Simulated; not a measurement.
# FH7Si3: levels of theory

The task, for FH7Si3: compare levels of theory; the runs are relaxing the atoms and phonons.

Computed with an electronic-structure code (DFT PBE, Gaussian basis def2-SVP, and further levels as typed in the inputs, unless a step's input says otherwise).

### 1 The starting structure

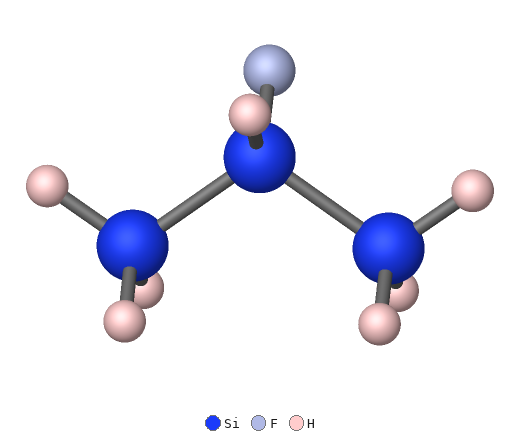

The starting structure, seen face on (silicon blue, fluorine light blue, hydrogen pink).

As a file:

```xyz
11

Si    0.1208   -0.6170    0.6879
Si    1.6323    0.8791    0.0096
Si   -1.7423   -0.3679   -0.5161
F     0.7304   -2.1733    0.4662
H    -0.1801   -0.4027    2.1110
H     1.0936    2.2339    0.1992
H     2.8643    0.7221    0.7965
H     1.9245    0.6622   -1.4150
H    -2.7442   -1.3504   -0.0771
H    -2.2663    0.9924   -0.3242
H    -1.4332   -0.5785   -1.9380
```

### 2 Relaxing the atoms: FH7Si3

input.yaml reads:

```yaml
crystal:
  periodic: [false, false, false]
  atoms:
    - { symbol: Si, position_ang: [0.120832, -0.616991, 0.687874] }
    - { symbol: Si, position_ang: [1.632275, 0.879054, 0.009596] }
    - { symbol: Si, position_ang: [-1.742262, -0.367883, -0.516076] }
    - { symbol: F, position_ang: [0.73043, -2.173289, 0.466248] }
    - { symbol: H, position_ang: [-0.180056, -0.402653, 2.110993] }
    - { symbol: H, position_ang: [1.093555, 2.233927, 0.199197] }
    - { symbol: H, position_ang: [2.864318, 0.722053, 0.796521] }
    - { symbol: H, position_ang: [1.924541, 0.662219, -1.414984] }
    - { symbol: H, position_ang: [-2.74421, -1.350363, -0.077145] }
    - { symbol: H, position_ang: [-2.266262, 0.992431, -0.324189] }
    - { symbol: H, position_ang: [-1.433161, -0.578504, -1.938034] }
basis:
  gaussian: { orbitals: def2-SVP }
hamiltonian:
  xc: pbe
relax:
  f_tol: 0.003
  max_steps: 150
output:
  orbitals: {}
```

On the command line:

```console
> dft run input.yaml --threads 4 --pin off --max-ram 10240MiB --backend cpu --events-out ev --progress --plain --runs-dir out
```

Output (excerpt; [...] marks lines left out):

```text
Warning: RAYON_NUM_THREADS=4 ignored (pool sized by the plan → 4); use --threads N
[...]
Functional definition: PBE
[...]
1142 factors; their error is unknown
[...]
mean field -26439.54070792 eV, -971.6351996518 hartree, gradient 2.3e-5 eV, S^2 0.000000; 0 other end points of the search recorded, 0 dependent functions left out
[...]
reference -26439.54074693 eV, -971.6352010852 hartree; 29, 29 occupied and 74, 74 virtual orbitals, 1142 factors
relax step   1: F+E_penalty+E_count = -26439.54070792 eV  Δ(F+E_penalty+E_count) = +0.000e0 eV  max|allowed force component| = 1.667e0 eV/Å  Δτ_max = 0.0000 Å  (26 SCF iters, accepted)
[...]
relax step   3: F+E_penalty+E_count = -26439.84100182 eV  Δ(F+E_penalty+E_count) = -2.755e-2 eV  max|allowed force component| = 3.210e-1 eV/Å  Δτ_max = 0.0643 Å  (27 SCF iters, accepted)
[...]
relax step   5: F+E_penalty+E_count = -26439.84472761 eV  Δ(F+E_penalty+E_count) = -2.389e-4 eV  max|allowed force component| = 6.161e-3 eV/Å  Δτ_max = 0.0053 Å  (22 SCF iters, accepted)
[...]
relax step   7: F+E_penalty+E_count = -26439.84478564 eV  Δ(F+E_penalty+E_count) = +1.286e-4 eV  max|allowed force component| = 4.993e-2 eV/Å  Δτ_max = 0.0187 Å  (27 SCF iters, rejected (line search))
[...]
relax step   8: F+E_penalty+E_count = -26439.84498348 eV  Δ(F+E_penalty+E_count) = -6.927e-5 eV  max|allowed force component| = 2.671e-3 eV/Å  Δτ_max = 0.0091 Å  (21 SCF iters, accepted)
[...]
relax step   9: F+E_penalty+E_count = -26439.84499732 eV  Δ(F+E_penalty+E_count) = -1.384e-5 eV  max|allowed force component| = 2.515e-3 eV/Å  Δτ_max = 0.0069 Å  (21 SCF iters, accepted)
1142 factors; their error is unknown
mean field -26439.84499732 eV, -971.6463820809 hartree, gradient 2.3e-5 eV, S^2 0.000000; 1 other end points of the search recorded, 0 dependent functions left out
[...]
reference -26439.84503768 eV, -971.6463835640 hartree; 29, 29 occupied and 74, 74 virtual orbitals, 1142 factors
Total energy: -26439.84503768 eV, -971.6463835640 hartree
Atom 0 at     0.121469    -0.624273     0.701068 Å, force     0.000014    -0.000832     0.001723 eV/Å
Atom 1 at     1.769567     0.919226     0.017990 Å, force     0.000767     0.000088    -0.001353 eV/Å
Atom 2 at    -1.869343    -0.425404    -0.548867 Å, force    -0.000249    -0.000258    -0.001489 eV/Å
Atom 3 at     0.716303    -2.156765     0.517683 Å, force    -0.000967     0.002515     0.000381 eV/Å
Atom 4 at    -0.181752    -0.420923     2.165239 Å, force     0.000261    -0.000631    -0.000217 eV/Å
Atom 5 at     1.234826     2.312047     0.231607 Å, force     0.000449    -0.001112     0.000256 eV/Å
Atom 6 at     3.033704     0.752247     0.817511 Å, force    -0.001068     0.000017    -0.000707 eV/Å
Atom 7 at     2.083966     0.739880    -1.442784 Å, force    -0.000288     0.000285     0.000775 eV/Å
Atom 8 at    -2.891521    -1.437200    -0.105494 Å, force     0.000955     0.000763    -0.000391 eV/Å
Atom 9 at    -2.426818     0.959016    -0.338788 Å, force     0.000298    -0.001159     0.000224 eV/Å
Atom 10 at    -1.590401    -0.617850    -2.015164 Å, force    -0.000172     0.000324     0.000797 eV/Å
Dipole moment:    -0.084986     0.226843     0.007495 e Å
```

Run time: 9.9 s. Hardware: 4 threads of Intel Xeon Platinum 8259CL at 2.50GHz (Skylake/Cascade Lake), shared host; peak memory 0.17 GiB.

Relaxation path:

| step | energy from step 1 (eV) | largest force component (eV/Å) |
| --- | --- | --- |
| 1 | 0.0000 | 1.6673 |
| 2 | -0.2727 | 0.8688 |
| 3 | -0.3003 | 0.3210 |
| 4 | -0.3038 | 0.0792 |
| 5 | -0.3040 | 0.0062 |
| 6 | -0.3042 | 0.0034 |
| 7 | -0.3041 | 0.0499 |
| 8 | -0.3043 | 0.0027 |
| 9 | -0.3043 | 0.0025 |

Step 1 is the start. Step 7 was tried and not accepted.

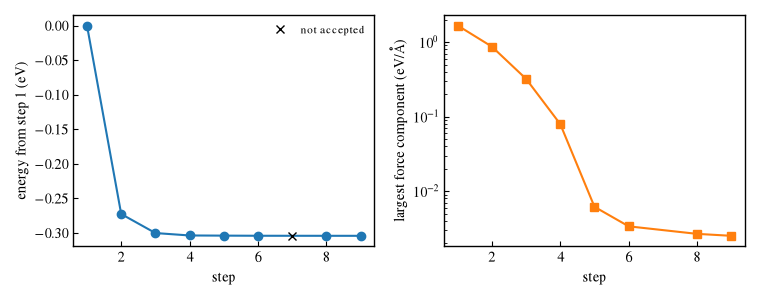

Energy and largest force along the relaxation.

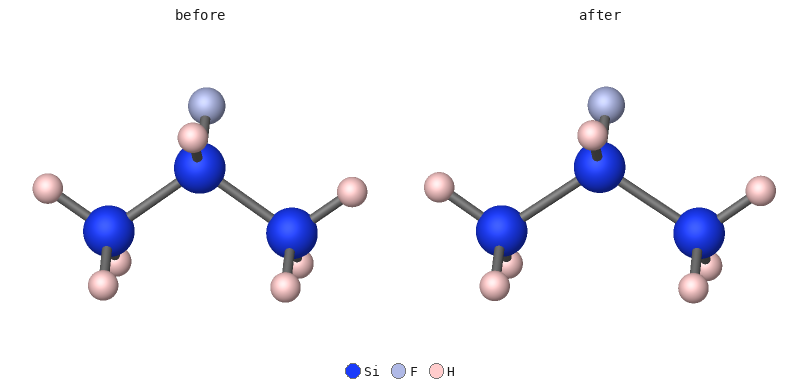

The structure before (left) and after (right) the relaxation, drawn at the same scale.

Before: Bond lengths: Si1–Si2 2.232 Å, Si1–Si3 2.232 Å, Si1–F4 1.686 Å, Si1–H5 1.470 Å, Si2–H6 1.470 Å, Si2–H7 1.470 Å, Si2–H8 1.470 Å, Si3–H9 1.470 Å, Si3–H10 1.470 Å, Si3–H11 1.470 Å. Angles (14 of 18 angles, heavy atoms first): Si2–Si1–Si3 109.1°, Si2–Si1–F4 109.5°, Si3–Si1–F4 109.5°, Si1–Si2–H6 109.3°, Si1–Si2–H7 109.5°, Si1–Si2–H8 109.3°, Si2–Si1–H5 109.6°, Si3–Si1–H5 109.6°, F4–Si1–H5 109.6°, Si1–Si3–H9 109.5°, Si1–Si3–H10 109.3°, Si1–Si3–H11 109.3°, H6–Si2–H7 109.7°, H6–Si2–H8 109.5°.

After: Bond lengths: Si1–Si2 2.359 Å, Si1–Si3 2.359 Å, Si1–F4 1.654 Å, Si1–H5 1.509 Å, Si2–H6 1.507 Å, Si2–H7 1.505 Å, Si2–H8 1.505 Å, Si3–H9 1.505 Å, Si3–H10 1.507 Å, Si3–H11 1.505 Å. Angles (14 of 18 angles, heavy atoms first): Si2–Si1–Si3 112.4°, Si2–Si1–F4 108.8°, Si3–Si1–F4 108.8°, Si1–Si2–H6 108.4°, Si1–Si2–H7 111.1°, Si1–Si2–H8 110.4°, Si2–Si1–H5 109.5°, Si3–Si1–H5 109.5°, F4–Si1–H5 107.7°, Si1–Si3–H9 111.1°, Si1–Si3–H10 108.4°, Si1–Si3–H11 110.4°, H6–Si2–H7 109.0°, H6–Si2–H8 108.8°.

### 3 Phonons

It takes the final geometry of step 2.

input.yaml reads:

```yaml
crystal:
  periodic: [false, false, false]
  atoms:
    - { symbol: Si, position_ang: [0.12146857, -0.62427318, 0.70106801] }
    - { symbol: Si, position_ang: [1.76956717, 0.91922597, 0.01798978] }
    - { symbol: Si, position_ang: [-1.86934265, -0.42540426, -0.54886672] }
    - { symbol: F, position_ang: [0.71630279, -2.15676469, 0.51768261] }
    - { symbol: H, position_ang: [-0.18175174, -0.42092279, 2.16523915] }
    - { symbol: H, position_ang: [1.23482593, 2.31204696, 0.23160735] }
    - { symbol: H, position_ang: [3.03370428, 0.7522468, 0.81751126] }
    - { symbol: H, position_ang: [2.08396638, 0.73988031, -1.44278422] }
    - { symbol: H, position_ang: [-2.89152136, -1.43720008, -0.10549406] }
    - { symbol: H, position_ang: [-2.42681843, 0.9590156, -0.33878781] }
    - { symbol: H, position_ang: [-1.59040093, -0.61784964, -2.01516435] }
basis:
  gaussian: { orbitals: def2-SVP }
hamiltonian:
  xc: pbe
phonons: {}
```

On the command line:

```console
> dft run input.yaml --threads 4 --pin off --max-ram 10240MiB --backend cpu --events-out ev --progress --plain --runs-dir out
```

Output (excerpt; [...] marks lines left out):

```text
Warning: RAYON_NUM_THREADS=4 ignored (pool sized by the plan → 4); use --threads N
[...]
[... 1 set-up line as earlier in the session ...]
[...]
1142 factors; their error is unknown
[...]
mean field -26439.84498390 eV, -971.6463815878 hartree, gradient 2.6e-5 eV, S^2 0.000000; 0 other end points of the search recorded, 0 dependent functions left out
[...]
reference -26439.84502432 eV, -971.6463830733 hartree; 29, 29 occupied and 74, 74 virtual orbitals, 1142 factors
[...]
1142 factors; their error is unknown
mean field -26439.84491920 eV, -971.6463792099 hartree, gradient 1.4e-6 eV, S^2 0.000000; 0 other end points of the search recorded, 0 dependent functions left out
[...]
reference -26439.84495962 eV, -971.6463806955 hartree; 29, 29 occupied and 74, 74 virtual orbitals, 1142 factors
[...]
1142 factors; their error is unknown
[...]
reference -26439.84497568 eV, -971.6463812857 hartree; 29, 29 occupied and 74, 74 virtual orbitals, 1142 factors
[...]
1142 factors; their error is unknown
mean field -26439.84497422 eV, -971.6463812319 hartree, gradient 2.7e-6 eV, S^2 0.000000; 0 other end points of the search recorded, 0 dependent functions left out
[...]
reference -26439.84501464 eV, -971.6463827173 hartree; 29, 29 occupied and 74, 74 virtual orbitals, 1142 factors
[...]
1142 factors; their error is unknown
mean field -26439.84497236 eV, -971.6463811636 hartree, gradient 2.6e-6 eV, S^2 0.000000; 0 other end points of the search recorded, 0 dependent functions left out
[...]
reference -26439.84501278 eV, -971.6463826491 hartree; 29, 29 occupied and 74, 74 virtual orbitals, 1142 factors
[...]
1142 factors; their error is unknown
mean field -26439.84493654 eV, -971.6463798472 hartree, gradient 2.8e-6 eV, S^2 0.000000; 0 other end points of the search recorded, 0 dependent functions left out
[...]
reference -26439.84497696 eV, -971.6463813327 hartree; 29, 29 occupied and 74, 74 virtual orbitals, 1142 factors
```

### 4 The log goes on: pbeSVP-v

The log, continued (excerpt; [...] marks lines left out):

```text
[...]
1142 factors; their error is unknown
mean field -26439.84494133 eV, -971.6463800232 hartree, gradient 2.1e-6 eV, S^2 0.000000; 0 other end points of the search recorded, 0 dependent functions left out
[...]
reference -26439.84498175 eV, -971.6463815087 hartree; 29, 29 occupied and 74, 74 virtual orbitals, 1142 factors
[...]
1142 factors; their error is unknown
[...]
mean field -26439.84497834 eV, -971.6463813835 hartree, gradient 2.0e-6 eV, S^2 0.000000; 0 other end points of the search recorded, 0 dependent functions left out
[...]
reference -26439.84501877 eV, -971.6463828690 hartree; 29, 29 occupied and 74, 74 virtual orbitals, 1142 factors
[...]
1142 factors; their error is unknown
mean field -26439.84497715 eV, -971.6463813395 hartree, gradient 2.3e-6 eV, S^2 0.000000; 0 other end points of the search recorded, 0 dependent functions left out
[...]
Atom 4 at    -0.181752    -0.420923     2.165239 Å, force     0.000259    -0.000626    -0.000214 eV/Å
Atom 5 at     1.234826     2.312047     0.231607 Å, force     0.000460    -0.001105     0.000242 eV/Å
Atom 6 at     3.033704     0.752247     0.817511 Å, force    -0.001066     0.000022    -0.000707 eV/Å
Atom 7 at     2.083966     0.739880    -1.442784 Å, force    -0.000292     0.000278     0.000781 eV/Å
Atom 8 at    -2.891521    -1.437200    -0.105494 Å, force     0.000951     0.000765    -0.000392 eV/Å
Atom 9 at    -2.426818     0.959016    -0.338788 Å, force     0.000290    -0.001160     0.000207 eV/Å
Atom 10 at    -1.590401    -0.617850    -2.015164 Å, force    -0.000166     0.000320     0.000804 eV/Å
Dipole moment:    -0.084984     0.226837     0.007493 e Å
Vibrations: 90.24 90.27 102.64 151.56 155.80 356.87 402.39 414.16 501.15 509.71 536.29 698.41 774.50 823.53 825.21 859.74 894.10 897.14 898.07 906.96 2134.44 2149.58 2153.94 2166.38 2168.30 2172.54 2174.48 cm⁻¹, zero-point energy 1.612314 eV
```

Run time: 41 s. Hardware: 4 threads of Intel Xeon Platinum 8259CL at 2.50GHz (Skylake/Cascade Lake), shared host; peak memory 0.16 GiB.

### 5 Relaxing the atoms: PBE, Gaussian basis def2-TZVP

It takes the final geometry of step 2.

Edit input.yaml of step 3 so:

```diff
@@ -15,5 +15,7 @@
 basis:
-  gaussian: { orbitals: def2-SVP }
+  gaussian: { orbitals: def2-TZVP }
 hamiltonian:
   xc: pbe
-phonons: {}
+relax:
+  f_tol: 0.003
+  max_steps: 100
```

On the command line:

```console
> dft run input.yaml --threads 4 --pin off --max-ram 10240MiB --backend cpu --events-out ev --progress --plain --runs-dir out
```

Output (excerpt; [...] marks lines left out):

```text
Warning: RAYON_NUM_THREADS=4 ignored (pool sized by the plan → 4); use --threads N
[...]
[... 1 set-up line as earlier in the session ...]
[...]
1220 factors; their error is unknown
[...]
mean field -26451.78824708 eV, -972.0852884141 hartree, gradient 2.5e-5 eV, S^2 0.000000; 0 other end points of the search recorded, 0 dependent functions left out
[...]
reference -26451.78829916 eV, -972.0852903282 hartree; 29, 29 occupied and 155, 155 virtual orbitals, 1220 factors
relax step   1: F+E_penalty+E_count = -26451.78824708 eV  Δ(F+E_penalty+E_count) = +0.000e0 eV  max|allowed force component| = 4.969e-1 eV/Å  Δτ_max = 0.0000 Å  (26 SCF iters, accepted)
[...]
relax step   6: F+E_penalty+E_count = -26451.79909909 eV  Δ(F+E_penalty+E_count) = -3.896e-7 eV  max|allowed force component| = 1.015e-2 eV/Å  Δτ_max = 0.0017 Å  (20 SCF iters, accepted)
[...]
Atom 1 at     1.772376     0.916569     0.016114 Å, force     0.000032     0.000079    -0.000001 eV/Å
Atom 2 at    -1.869185    -0.429038    -0.551144 Å, force    -0.000023     0.000025    -0.000059 eV/Å
Atom 3 at     0.709030    -2.143380     0.532699 Å, force     0.000005    -0.000054     0.000014 eV/Å
Atom 4 at    -0.179302    -0.419429     2.145954 Å, force     0.000034    -0.000017     0.000002 eV/Å
Atom 5 at     1.232817     2.296844     0.234416 Å, force    -0.000015    -0.000005     0.000005 eV/Å
Atom 6 at     3.025846     0.753512     0.816917 Å, force    -0.000027     0.000029     0.000038 eV/Å
Atom 7 at     2.094454     0.750678    -1.435304 Å, force     0.000028    -0.000025    -0.000003 eV/Å
Atom 8 at    -2.886516    -1.431137    -0.104049 Å, force     0.000003     0.000035     0.000049 eV/Å
Atom 9 at    -2.416442     0.948407    -0.334128 Å, force     0.000036    -0.000008     0.000027 eV/Å
Atom 10 at    -1.606830    -0.617085    -2.011854 Å, force    -0.000044    -0.000035    -0.000036 eV/Å
Dipole moment:    -0.082180     0.222760    -0.000845 e Å
```

Wall time 13 s (4 threads of Intel Xeon Platinum 8259CL at 2.50GHz (Skylake/Cascade Lake), shared host); peak memory 0.25 GiB.

The steps of the relaxation:

| step | E - E(step 1) (eV) | largest force component (eV/Å) |
| --- | --- | --- |
| 1 | 0.0000 | 0.4969 |
| 2 | -0.0082 | 0.3282 |
| 3 | -0.0105 | 0.0728 |
| 4 | -0.0108 | 0.0039 |
| 5 | -0.0109 | 0.0047 |
| 6 | -0.0109 | 0.0102 |
| 7 | -0.0109 | 0.0001 |

Step 1 is the start.

Before: Bond lengths: Si1–Si2 2.359 Å, Si1–Si3 2.359 Å, Si1–F4 1.654 Å, Si1–H5 1.509 Å, Si2–H6 1.507 Å, Si2–H7 1.505 Å, Si2–H8 1.505 Å, Si3–H9 1.505 Å, Si3–H10 1.507 Å, Si3–H11 1.505 Å. Angles (14 of 18 angles, heavy atoms first): Si2–Si1–Si3 112.4°, Si2–Si1–F4 108.8°, Si3–Si1–F4 108.8°, Si1–Si2–H6 108.4°, Si1–Si2–H7 111.1°, Si1–Si2–H8 110.4°, Si2–Si1–H5 109.5°, Si3–Si1–H5 109.5°, F4–Si1–H5 107.7°, Si1–Si3–H9 111.1°, Si1–Si3–H10 108.4°, Si1–Si3–H11 110.4°, H6–Si2–H7 109.0°, H6–Si2–H8 108.8°.

After: Bond lengths: Si1–Si2 2.356 Å, Si1–Si3 2.356 Å, Si1–F4 1.634 Å, Si1–H5 1.501 Å, Si2–H6 1.498 Å, Si2–H7 1.496 Å, Si2–H8 1.496 Å, Si3–H9 1.496 Å, Si3–H10 1.498 Å, Si3–H11 1.496 Å. Angles (14 of 18 angles, heavy atoms first): Si2–Si1–Si3 112.7°, Si2–Si1–F4 109.3°, Si3–Si1–F4 109.3°, Si1–Si2–H6 108.0°, Si1–Si2–H7 111.2°, Si1–Si2–H8 110.8°, Si2–Si1–H5 109.2°, Si3–Si1–H5 109.2°, F4–Si1–H5 107.1°, Si1–Si3–H9 111.2°, Si1–Si3–H10 108.0°, Si1–Si3–H11 110.8°, H6–Si2–H7 108.9°, H6–Si2–H8 108.7°.

### 6 Phonons

It takes the final geometry of step 5.

input.yaml reads:

```yaml
crystal:
  periodic: [false, false, false]
  atoms:
    - { symbol: Si, position_ang: [0.12375116, -0.62594034, 0.69037987] }
    - { symbol: Si, position_ang: [1.77237614, 0.91656898, 0.01611407] }
    - { symbol: Si, position_ang: [-1.86918525, -0.42903756, -0.55114381] }
    - { symbol: F, position_ang: [0.70902984, -2.14337979, 0.53269932] }
    - { symbol: H, position_ang: [-0.17930196, -0.4194294, 2.14595355] }
    - { symbol: H, position_ang: [1.23281747, 2.29684403, 0.23441611] }
    - { symbol: H, position_ang: [3.02584635, 0.75351174, 0.81691676] }
    - { symbol: H, position_ang: [2.09445435, 0.75067848, -1.43530427] }
    - { symbol: H, position_ang: [-2.88651631, -1.43113735, -0.10404868] }
    - { symbol: H, position_ang: [-2.41644218, 0.94840723, -0.33412752] }
    - { symbol: H, position_ang: [-1.60682958, -0.61708503, -2.01185441] }
basis:
  gaussian: { orbitals: def2-TZVP }
hamiltonian:
  xc: pbe
phonons: {}
```

On the command line:

```console
> dft run input.yaml --threads 4 --pin off --max-ram 10240MiB --backend cpu --events-out ev --progress --plain --runs-dir out
```

Output (excerpt; [...] marks lines left out):

```text
Warning: RAYON_NUM_THREADS=4 ignored (pool sized by the plan → 4); use --threads N
[...]
[... 1 set-up line as earlier in the session ...]
[...]
1220 factors; their error is unknown
[...]
mean field -26451.79910260 eV, -972.0856873471 hartree, gradient 2.6e-5 eV, S^2 0.000000; 0 other end points of the search recorded, 0 dependent functions left out
[...]
reference -26451.79915465 eV, -972.0856892599 hartree; 29, 29 occupied and 155, 155 virtual orbitals, 1220 factors
[...]
1220 factors; their error is unknown
mean field -26451.79903892 eV, -972.0856850070 hartree, gradient 2.2e-6 eV, S^2 0.000000; 0 other end points of the search recorded, 0 dependent functions left out
[...]
reference -26451.79909097 eV, -972.0856869197 hartree; 29, 29 occupied and 155, 155 virtual orbitals, 1220 factors
[...]
1220 factors; their error is unknown
[...]
reference -26451.79910634 eV, -972.0856874846 hartree; 29, 29 occupied and 155, 155 virtual orbitals, 1220 factors
[...]
1220 factors; their error is unknown
mean field -26451.79909158 eV, -972.0856869421 hartree, gradient 2.5e-6 eV, S^2 0.000000; 0 other end points of the search recorded, 0 dependent functions left out
[...]
reference -26451.79914363 eV, -972.0856888549 hartree; 29, 29 occupied and 155, 155 virtual orbitals, 1220 factors
[...]
1220 factors; their error is unknown
mean field -26451.79909163 eV, -972.0856869440 hartree, gradient 2.6e-6 eV, S^2 0.000000; 0 other end points of the search recorded, 0 dependent functions left out
[...]
reference -26451.79914368 eV, -972.0856888568 hartree; 29, 29 occupied and 155, 155 virtual orbitals, 1220 factors
[...]
1220 factors; their error is unknown
mean field -26451.79905782 eV, -972.0856857014 hartree, gradient 2.5e-6 eV, S^2 0.000000; 0 other end points of the search recorded, 0 dependent functions left out
[...]
reference -26451.79910987 eV, -972.0856876142 hartree; 29, 29 occupied and 155, 155 virtual orbitals, 1220 factors
```

### 7 More of the same log: pbeTZVP-v

The log, continued (excerpt; [...] marks lines left out):

```text
[...]
1220 factors; their error is unknown
mean field -26451.79905752 eV, -972.0856856904 hartree, gradient 1.6e-6 eV, S^2 0.000000; 0 other end points of the search recorded, 0 dependent functions left out
[...]
reference -26451.79910957 eV, -972.0856876031 hartree; 29, 29 occupied and 155, 155 virtual orbitals, 1220 factors
[...]
1220 factors; their error is unknown
[...]
mean field -26451.79909635 eV, -972.0856871174 hartree, gradient 2.1e-6 eV, S^2 0.000000; 0 other end points of the search recorded, 0 dependent functions left out
[...]
reference -26451.79914840 eV, -972.0856890302 hartree; 29, 29 occupied and 155, 155 virtual orbitals, 1220 factors
[...]
1220 factors; their error is unknown
mean field -26451.79909633 eV, -972.0856871168 hartree, gradient 1.8e-6 eV, S^2 0.000000; 0 other end points of the search recorded, 0 dependent functions left out
[...]
Atom 4 at    -0.179302    -0.419429     2.145954 Å, force     0.000034    -0.000017     0.000005 eV/Å
Atom 5 at     1.232817     2.296844     0.234416 Å, force    -0.000015    -0.000007     0.000007 eV/Å
Atom 6 at     3.025846     0.753512     0.816917 Å, force    -0.000027     0.000028     0.000038 eV/Å
Atom 7 at     2.094454     0.750678    -1.435304 Å, force     0.000028    -0.000026    -0.000002 eV/Å
Atom 8 at    -2.886516    -1.431137    -0.104049 Å, force     0.000004     0.000035     0.000049 eV/Å
Atom 9 at    -2.416442     0.948407    -0.334128 Å, force     0.000037    -0.000009     0.000029 eV/Å
Atom 10 at    -1.606830    -0.617085    -2.011854 Å, force    -0.000044    -0.000036    -0.000036 eV/Å
Dipole moment:    -0.082180     0.222761    -0.000844 e Å
Vibrations: 81.44 88.22 96.98 161.48 161.66 351.96 396.52 406.51 496.39 505.26 533.31 697.41 765.58 806.29 826.34 855.10 897.59 900.68 903.39 911.14 2127.63 2148.47 2152.71 2164.83 2166.61 2170.56 2172.74 cm⁻¹, zero-point energy 1.608497 eV
```

Wall time 73 s (4 threads of Intel Xeon Platinum 8259CL at 2.50GHz (Skylake/Cascade Lake), shared host); peak memory 0.24 GiB.

(Part 1 of 2 ends here.)
